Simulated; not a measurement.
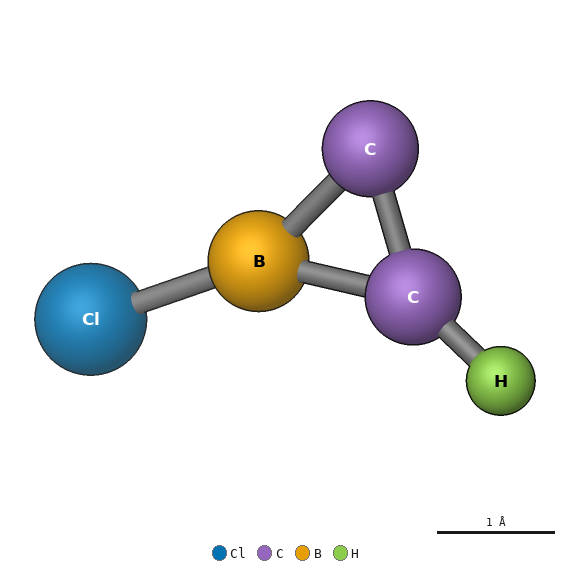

Ball-and-stick drawing of a structure. Every bond is drawn as one stick, whatever its order.

The species is neutral and a spin doublet. The geometry was computed by an optimisation with PBE0-D4/def2-TZVP. No frequency run is at hand to confirm it as a minimum.

Which formula does it have?

Answer. C₂HBCl, 5 atoms: 2 carbon, 1 hydrogen, 1 boron and 1 chlorine.

How many atoms are distinct by symmetry?

Answer. 5: 1 Cl, 1 C, 1 B, 1 C, 1 H.

How many bonds of each kind are drawn?

Answer. 2 C–B, 1 C–H, 1 B–Cl, 1 C–C. Sticks follow a distance rule.

Run time: the PBE0-D4/def2-TZVP run behind this (5 atoms in its input) took 24 s of wall time on 2 threads of Arm Neoverse V1. The host was shared, so the time is rough. The program was a development build.
